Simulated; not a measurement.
**AgBr2: single-point calculation**

- system: AgBr2 (P-4m2, 3 atoms in the cell)
- method: DFT PBE, scalar-relativistic, plane waves, PAW, spin-polarised

The structure was made by a generator, so it may or may not be a known phase. Figures and captions count atoms from 1; the log counts them from 0 in places.

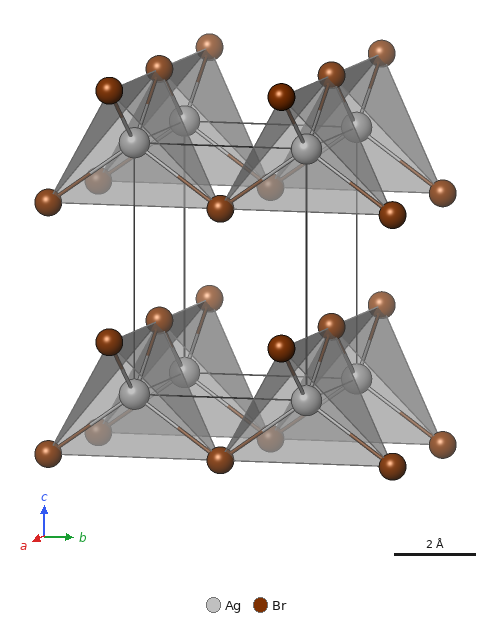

**Figure 1.** The input geometry (polyhedral view of the cell of the calculation, seen slightly off an axis; polyhedra are completed across the faces of the cell).

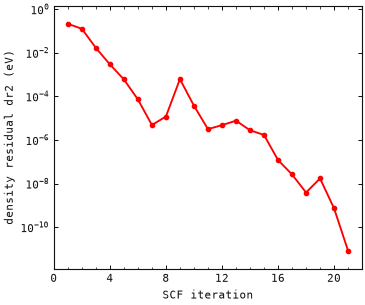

**Figure 2.** Convergence of the self-consistent field: density residual dr2 against the SCF iteration. The residual falls unevenly and jumps up by a factor of two or more 3 times on the way down.

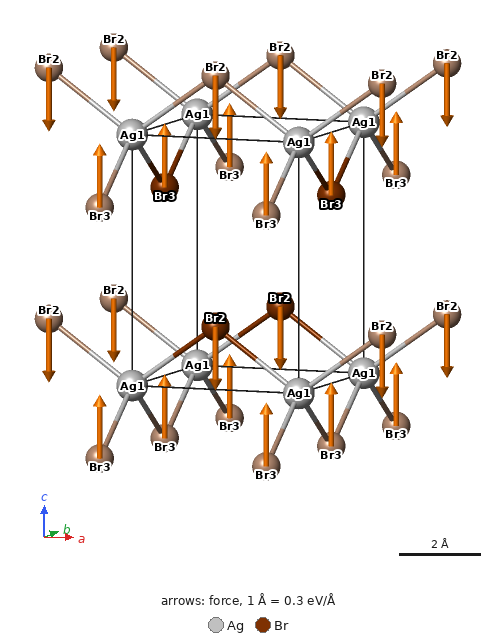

**Figure 3.** Forces on the atoms as orange arrows (ball-and-stick view of the cell of the calculation, seen slightly off an axis; neighbours outside the cell are drawn fainter; atoms are numbered from 1 in the order of the input). The largest act on Br2, Br3 (0.48 eV/Å). The geometry is not a stationary point of this energy.

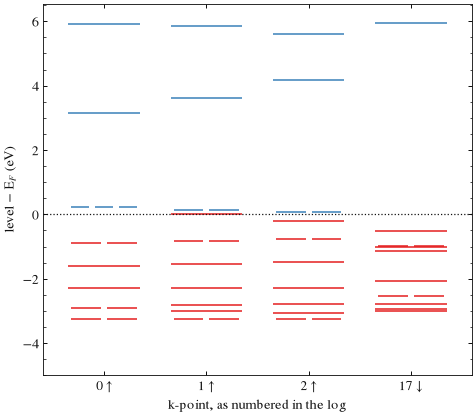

**Figure 4.** Kohn–Sham levels near the Fermi level (dotted) at the few k-points that the log prints; levels within 0.02 eV of each other stand side by side. The system is metallic on the full mesh.

The input that produced these results follows, with the program's output.

Input:
```yaml
crystal:
  lattice:
    - [4.43520943, 0.0, 0.0]
    - [0.0, 4.43520943, 0.0]
    - [0.0, 0.0, 6.27233332]
  atoms:
    - { symbol: Ag, position: [0.0, 0.0, 0.0], spin: 1.0 }
    - { symbol: Br, position: [0.5, 0.0, 0.25] }
    - { symbol: Br, position: [0.0, 0.5, 0.75] }
basis:
  ecutwfc: 420
kpoints:
  mp_grid: { grid: [4, 4, 4] }
hamiltonian:
  xc: pbe
scf:
  occupations: { method: gaussian, width: 0.1 }
  lower_state_search: "off"
output:
  forces: true
  stress: true
  eigenvalues: true
  populations: true
magnetization:
  spin_polarized: true
```

Run as:
```bash
dft run input.yaml --threads 1 --pin off --max-ram 2048MiB --backend cpu --events-out ev --progress --plain --runs-dir out
```

Output:
```
Engine: dft, aarch64-unknown-linux-gnu
Pseudopotentials: kind: paw
Pseudopotential: Ag, paw, valence charge 19, recommended cutoff 420 eV (normal), Ag.paw
Pseudopotential: Br, paw, valence charge 7, recommended cutoff 420 eV (normal), Br.paw
Functional definition: PBE
  parameter kappa = 0.804
  parameter beta = 0.06672455060314922
  exchange = pbe_x(kappa = kappa, mu = beta*pi^2/3)
  correlation = pbe_c(beta = beta)
Crystal: 3 atoms, lattice volume = 123.384 Å³
Basis set: ecut = 420 eV, 2429 PW (Γ), exchange–correlation on 60×60×90 points (8 copies of the dense FFT grid, shifted against one another)
Bands: 21, of which v1, the nominal top of the filled ones, is band 17 counted from 1 (16 counted from 0)
Symmetry: 8 space group operations
Space group: P-4m2 (ITA 115), of the structure as read, at distance tolerance 5.0e-5 Å
Magnetic group: BNS 115.283 (UNI 943), of the structure as read, at distance tolerance 5.0e-5 Å
k-points: 18 of 64 (time reversal used)
Non-local potential: Ag, projectors of the file, l = 0: 3, l = 1: 2, l = 2: 2, l = 3: 1
Non-local potential: Br, projectors of the file, l = 0: 2, l = 1: 2, l = 2: 2
PAW form: soft (Blöchl's): semilocal exchange-correlation on the pseudo side does not see the compensation charge
PAW one-centre angular grid: Ag, 590 points (default); XC on 64 Gauss nodes
PAW one-centre angular grid: Br, 110 points (default); XC on 64 Gauss nodes
Initial density: superposition of atomic densities (chi_scale 0.1, normalization cell, long waves kept (reshape's long-wave potential 0.05 eV rms))
Starting moments: Σ|m| = 1 μB on 1 of 3 sites
Initial wavefunctions: pseudopotential atomic-orbital guess
Functional: x = pbe(κ = 0.804, μ = 0.2195149727645171), c = pbe(β = 0.06672455060314922)
iter 1 solved again at ethr=6.37e-4 eV; its pass at ethr=3.10e-3 eV (dr2=2.10e-1 eV) is discarded
SCF iter   1: F=—  HF=-13157.022716 eV  |F-HF|=—  |Δ(HF+E_count)|=         —  Δρ=2.42e-2 (↑2.42e-2 ↓2.07e-2)  dr2=2.15e-1  dr2_m=5.17e-1  M=0.505 μB ∫|m|=0.507 μB  β_m=0.30  ethr=6.37e-4  ⟨swp⟩=1.0  Hψ=4482  notcnv=0
preconditioner: auto → none  [metal: Δε(μ)=0.012 eV  Ē_g=9.809 eV  σ=0.100 eV  W_gap=0.07  n_scr=20 (ndim 8)  ℏωp=16.7 eV  f_vac=0.234  D(μ)=5.37/eV (n_scr^D=36)  sad-step TF]
SCF iter   2: F=—  HF=-13157.065259 eV  |F-HF|=—  |Δ(HF+E_count)|=   4.25e-2  Δρ=1.74e-2 (↑1.74e-2 ↓1.59e-2)  dr2=1.26e-1  dr2_m=2.85e-1  M=0.470 μB ∫|m|=0.474 μB  β_m=0.30  ethr=6.37e-4  ⟨swp⟩=1.0  Hψ=756  notcnv=0
SCF iter   3: F=—  HF=-13157.074519 eV  |F-HF|=—  |Δ(HF+E_count)|=   9.26e-3  Δρ=1.22e-2 (↑1.22e-2 ↓1.04e-2)  dr2=1.68e-2  dr2_m=1.44e-1  M=0.479 μB ∫|m|=0.484 μB  β_m=0.30  ethr=3.81e-4  ⟨swp⟩=2.2  Hψ=1150  notcnv=0
SCF iter   4: F=—  HF=-13157.089403 eV  |F-HF|=—  |Δ(HF+E_count)|=   1.49e-2  Δρ=9.10e-3 (↑8.40e-3 ↓9.10e-3)  dr2=2.95e-3  dr2_m=8.60e-2  M=0.443 μB ∫|m|=0.449 μB  β_m=0.30  ethr=5.09e-5  ⟨swp⟩=1.7  Hψ=1104  notcnv=0
SCF iter   5: F=—  HF=-13157.099632 eV  |F-HF|=—  |Δ(HF+E_count)|=   1.02e-2  Δρ=6.66e-3 (↑6.41e-3 ↓6.66e-3)  dr2=6.01e-4  dr2_m=4.82e-2  M=0.421 μB ∫|m|=0.428 μB  β_m=0.30  ethr=8.94e-6  ⟨swp⟩=2.7  Hψ=1328  notcnv=0
SCF iter   6: F=—  HF=-13157.104929 eV  |F-HF|=—  |Δ(HF+E_count)|=   5.30e-3  Δρ=4.88e-3 (↑4.84e-3 ↓4.88e-3)  dr2=7.25e-5  dr2_m=2.67e-2  M=0.405 μB ∫|m|=0.412 μB  β_m=0.30  ethr=1.82e-6  ⟨swp⟩=2.0  Hψ=1169  notcnv=0
SCF iter   7: F=—  HF=-13157.107856 eV  |F-HF|=—  |Δ(HF+E_count)|=   2.93e-3  Δρ=3.65e-3 (↑3.65e-3 ↓3.64e-3)  dr2=4.84e-6  dr2_m=1.50e-2  M=0.390 μB ∫|m|=0.398 μB  β_m=0.30  ethr=2.20e-7  ⟨swp⟩=2.1  Hψ=1243  notcnv=0
Mixer restart at iter 7: flushing history
spin-set hold released at iteration 7 (site moments contracting): the magnetisation degrees of freedom join the quasi-Newton model from the next iteration; the mixer history was flushed
SCF iter   8: F=—  HF=-13157.109478 eV  |F-HF|=—  |Δ(HF+E_count)|=   1.62e-3  Δρ=2.78e-3 (↑2.74e-3 ↓2.78e-3)  dr2=1.19e-5  dr2_m=8.61e-3  M=0.375 μB ∫|m|=0.384 μB  β_m=0.65  ethr=1.47e-8  ⟨swp⟩=3.4  Hψ=1616  notcnv=0
SCF iter   9: F=—  HF=-13157.111875 eV  |F-HF|=—  |Δ(HF+E_count)|=   2.40e-3  Δρ=4.42e-4 (↑4.42e-4 ↓4.00e-4)  dr2=6.17e-4  dr2_m=1.13e-4  M=0.311 μB ∫|m|=0.319 μB  β_m=0.55  ethr=1.47e-8  ⟨swp⟩=3.8  Hψ=2049  notcnv=0
SCF iter  10: F=—  HF=-13157.111797 eV  |F-HF|=—  |Δ(HF+E_count)|=   7.75e-5  Δρ=3.33e-4 (↑3.04e-4 ↓3.33e-4)  dr2=3.73e-5  dr2_m=1.09e-4  M=0.306 μB ∫|m|=0.314 μB  β_m=0.78  ethr=1.47e-8  ⟨swp⟩=3.0  Hψ=1732  notcnv=0
SCF iter  11: F=—  HF=-13157.111941 eV  |F-HF|=—  |Δ(HF+E_count)|=   1.44e-4  Δρ=2.87e-4 (↑2.87e-4 ↓2.76e-4)  dr2=3.14e-6  dr2_m=8.87e-5  M=0.282 μB ∫|m|=0.289 μB  β_m=0.63  ethr=1.47e-8  ⟨swp⟩=2.3  Hψ=1400  notcnv=0
SCF iter  12: F=—  HF=-13157.112312 eV  |F-HF|=—  |Δ(HF+E_count)|=   3.71e-4  Δρ=1.65e-4 (↑1.48e-4 ↓1.65e-4)  dr2=4.77e-6  dr2_m=2.69e-5  M=0.192 μB ∫|m|=0.197 μB  β_m=0.94  ethr=9.51e-9  ⟨swp⟩=3.0  Hψ=1821  notcnv=0
SCF iter  13: F=—  HF=-13157.112480 eV  |F-HF|=—  |Δ(HF+E_count)|=   1.68e-4  Δρ=1.25e-4 (↑1.25e-4 ↓8.76e-5)  dr2=7.66e-6  dr2_m=1.19e-5  M=0.117 μB ∫|m|=0.119 μB  β_m=0.97  ethr=9.51e-9  ⟨swp⟩=3.1  Hψ=1811  notcnv=0
SCF iter  14: F=—  HF=-13157.112562 eV  |F-HF|=—  |Δ(HF+E_count)|=   8.17e-5  Δρ=5.26e-5 (↑4.37e-5 ↓5.26e-5)  dr2=2.79e-6  dr2_m=2.31e-6  M=0.041 μB ∫|m|=0.042 μB  β_m=0.99  ethr=9.51e-9  ⟨swp⟩=3.1  Hψ=1818  notcnv=0
SCF iter  15: F=—  HF=-13157.112575 eV  |F-HF|=—  |Δ(HF+E_count)|=   1.31e-5  Δρ=2.73e-5 (↑2.73e-5 ↓1.31e-5)  dr2=1.70e-6  dr2_m=1.26e-7  M=0.002 μB ∫|m|=0.002 μB  β_m=0.83  ethr=8.47e-9  ⟨swp⟩=3.3  Hψ=1704  notcnv=0
SCF iter  16: F=—  HF=-13157.112575 eV  |F-HF|=—  |Δ(HF+E_count)|=   4.18e-7  Δρ=8.11e-6 (↑5.58e-6 ↓8.11e-6)  dr2=1.20e-7  dr2_m=3.75e-8  M=-0.003 μB ∫|m|=0.003 μB  β_m=0.81  ethr=5.16e-9  ⟨swp⟩=2.2  Hψ=1236  notcnv=0
iter 17 did not close the SCF: its close was put off for a magnetic moment that had not settled (scf_convergence_deferred on its scf_iter line)
SCF iter  17: F=-13157.112575 eV  HF=-13157.112575 eV  |F-HF|=1.17e-8  |Δ(HF+E_count)|=   7.09e-8  Δρ=3.57e-6 (↑3.05e-6 ↓3.57e-6)  dr2=2.62e-8  dr2_m=3.78e-9  M=-0.000 μB ∫|m|=0.000 μB  β_m=0.70  ethr=3.03e-10  ⟨swp⟩=5.5  Hψ=3326  notcnv=0
iter 18 did not close the SCF: its close was put off for a magnetic moment that had not settled (scf_convergence_deferred on its scf_iter line)
SCF iter  18: F=-13157.112575 eV  HF=-13157.112575 eV  |F-HF|=1.08e-9  |Δ(HF+E_count)|=   8.69e-9  Δρ=1.80e-6 (↑1.03e-6 ↓1.80e-6)  dr2=3.88e-9  dr2_m=1.48e-9  M=0.001 μB ∫|m|=0.001 μB  β_m=0.85  ethr=7.95e-11  ⟨swp⟩=1.7  Hψ=2719  notcnv=0
iter 19 did not close the SCF: its close was put off for a magnetic moment that had not settled (scf_convergence_deferred on its scf_iter line)
SCF iter  19: F=-13157.112575 eV  HF=-13157.112575 eV  |F-HF|=1.58e-8  |Δ(HF+E_count)|=   6.83e-9  Δρ=1.73e-6 (↑1.73e-6 ↓1.48e-6)  dr2=1.71e-8  dr2_m=3.20e-10  M=0.001 μB ∫|m|=0.001 μB  β_m=0.57  ethr=1.18e-11  ⟨swp⟩=1.8  Hψ=2537  notcnv=0  recentre
iter 20 did not close the SCF: its close was put off for a magnetic moment that had not settled (scf_convergence_deferred on its scf_iter line)
SCF iter  20: F=-13157.112575 eV  HF=-13157.112575 eV  |F-HF|=2.69e-10  |Δ(HF+E_count)|=   1.20e-9  Δρ=7.83e-7 (↑7.83e-7 ↓3.79e-7)  dr2=7.28e-10  dr2_m=1.75e-10  M=0.001 μB ∫|m|=0.001 μB  β_m=0.79  ethr=1.18e-11  ⟨swp⟩=1.5  Hψ=2259  notcnv=0
SCF iter  21: F=-13157.112575 eV  HF=-13157.112575 eV  |F-HF|=5.46e-12  |Δ(HF+E_count)|=   1.45e-9  Δρ=1.11e-7 (↑1.11e-7 ↓5.31e-8)  dr2=8.23e-12  dr2_m=6.57e-12  M=-0.000 μB ∫|m|=0.000 μB  ethr=2.21e-12  ⟨swp⟩=1.8  Hψ=2535  notcnv=0
WARN: the starting moments were not kept: the SCF closed with an absolute magnetisation of 4.7e-6 μB, where they sum to 1 μB in size (1 site). That is at most 0.1 of that sum. Measured as dr2_m measures the in/out step, that magnetisation stands 2.5e-12 eV from none, at or under the dr2_threshold of 1.0e-7 eV: it is no larger than a step whose dr2_m would equal this threshold. The system may hold no moment; this SCF shows only that its start led to no more than that. To try another start: raise the starting moments (crystal.atoms[].spin, magnetization.per_species, magnetization.initial_magnetization, or on a non-collinear deck that types none of these the spinor_matrix: blocks that start its atoms; where the total moment is fixed, keep their sum and leave initial_magnetization as it is; typed ones take the place of any that the run laid by itself, positive ones on a crystal's lanthanoids without a Hubbard term where scf.initial_density.shell_occupations: [] is typed) or, if the notice of its spin-set hold's release reads "site moments contracting" or "site moments show no strong build", lengthen the hold (scf.mixing.spin_hold: { on: { confirm: 4 } }). Each may lead to a state that holds a moment. A second SCF, from the converged charge density, with the starting moments and any scf.initial_density.shell_occupations laid on it anew, would have followed, and was not run: the deck does not ask for one (magnetization.retry_lost_moments is false, the default). To let it run, set magnetization.retry_lost_moments: true and run the deck again, where that key's refused combinations let it; where memory then withholds it, that run's warning says so.
SCF 1 converged in 21 iterations: F = -13157.112575 eV  dr2 = 8.23e-12
  greatest PAW one-centre occupation: 1.000 electrons in one spin orbital (limit 2), on the Ag atom at site 0 (counted from 0), in its partial waves of l = 0
SCF converged after 21 iterations
Magnetization: -0.0000 μB (16.5000 up, 16.5000 down)
Absolute magnetization: 0.0000 μB (∫|ρ↑−ρ↓|, with the PAW one-centre terms)
Spin contamination: 0.0000 ħ² per cell (⟨S²⟩ above its minimum at these occupations)
Per-site moments (μB) at R_I (Å): [(-1.919720256437871e-7, 1.1203500001377622), (-6.305867164288947e-7, 1.1203500001377622), (-6.305867162525279e-7, 1.1203500001377622)]
Free energy (F): -13157.112575 eV
Harris-Foulkes:  -13157.112575 eV  (|F-HF|=5.46e-12)
Internal energy: -13157.082406 eV  (E = F + TS)
E sigma→0 (E₀):  -13157.097491 eV
Entropy (-TS):   -0.030168 eV (-10.056 meV/atom)
Fermi energy:    0.645376 eV
--- Per-component energies (eV) ---
  E_band       = -571.330454
  E_kinetic    = 787.295949
  E_local      = -5057.804925  (includes V_loc(G=0)·N_el)
  E_nonlocal   = 221.968234
  E_hartree    = 2174.109926
  E_xc         = -708.213880
  E_vxc        = -434.447289  (∫ρ·V_xc dr)
  E_paw        = -8396.715153  (= ΣΔE_a)
  E_vpaw       = -436.562617  (= ΣTr[D̂ρ^β])
  E_aug_tail   = 0.000312  (compensation charges beyond the density's cutoff)
  E_ewald      = -2177.722870
  E_smearing   = -0.030168  (= −TS)
  E_closure    = -0.000000  (closes the sum)
  Σ components = -13157.112575   (vs F -13157.112575, Δ=0.00e0)
--- Forces (eV/Å), atoms counted from 1 ---
  atom   1  Ag     0.00000000     0.00000000     0.00000000
  atom   2  Br    -0.00000000     0.00000000    -0.47898816
  atom   3  Br    -0.00000000     0.00000000     0.47898816
  max |Σ_I F_I| component: 5.20e-18 eV/Å
--- Stress (GPa, compression-positive) ---
       -2.591910       0.000000       0.000000
        0.000000      -2.591910       0.000000
        0.000000       0.000000      -2.164253
  P = ⅓ Tr σ = -2.4494 GPa (-24.494 kbar)
--- Band table (eV; the first three rows and the last of 36) ---
  k-point 0 ↑: bands = ["-89.4442", "-52.9709", "-52.9182", "-52.9182", "-12.7069", "-12.5179", "-2.6037", "-2.6037", "-2.2735", "-2.2703", "-1.6442", "-0.9580", "-0.2454", "-0.2454", "0.8630", "0.8630", "0.8633", "3.7900", "6.5677", "8.2446", "9.7045"]
  k-point 1 ↑: bands = ["-89.4442", "-52.9709", "-52.9182", "-52.9182", "-12.6820", "-12.5435", "-2.6118", "-2.6118", "-2.3685", "-2.1819", "-1.6441", "-0.8987", "-0.1808", "-0.1808", "0.6430", "0.7946", "0.7946", "4.2563", "6.5037", "8.4410", "9.8169"]
  k-point 2 ↑: bands = ["-89.4442", "-52.9709", "-52.9182", "-52.9182", "-12.6386", "-12.5875", "-2.6197", "-2.6197", "-2.4094", "-2.1473", "-1.6440", "-0.8292", "-0.1063", "-0.1063", "0.4401", "0.7164", "0.7164", "4.8333", "6.2589", "8.9512", "9.3055"]
  k-point 17 ↓: bands = ["-89.4442", "-52.9709", "-52.9184", "-52.9184", "-12.5172", "-12.5172", "-2.3665", "-2.3020", "-2.1344", "-1.8905", "-1.8905", "-1.4094", "-0.5038", "-0.3649", "-0.3226", "-0.3226", "0.1341", "6.5946", "7.8394", "7.8394", "10.0913"]
--- Löwdin populations: 3 sites ---
  site symbol       q [e]    m [muB]
     0     Ag     18.3035    -0.0000
     1     Br      7.2902    -0.0000
     2     Br      7.2902    -0.0000
  spilling = 0.003515 (of n_electrons = 33.000000)
```

File populations.tsv:
```
# site	symbol	l	j	q_up	q_dn
# orbitals = lowdin
# n_electrons = 33.000000
# spilling = 0.003515
0	Ag	0_4S	-	0.999129	0.999129
0	Ag	0_5S	-	0.277394	0.277394
0	Ag	1_4P	-	2.999653	2.999653
0	Ag	2_4D	-	4.875586	4.875586
1	Br	0_4S	-	0.975534	0.975534
1	Br	1_4P	-	2.669590	2.669591
2	Br	0_4S	-	0.975534	0.975534
2	Br	1_4P	-	2.669590	2.669591
```

Results in brief:

- outcome: converged
- space group (tolerance 0.01 Å): P-4m2 (115)
- electrons treated: 33
- free energy: −13157.1126 eV
- Fermi energy: 0.645 eV
- gap on the k-point mesh: none (metallic)
- net moment of the cell: 0.00 μB
- integrated absolute moment: 0.00 μB
- pressure: −2.45 GPa
- largest force (length of the vector): 0.479 eV/Å
- hardware: 1 thread of Arm Neoverse V2, 24 GiB of memory available, shared host
- wall time: 17 s
- peak memory: 0.35 GiB

Notes:

Warnings of the run: some starting moments were not kept.
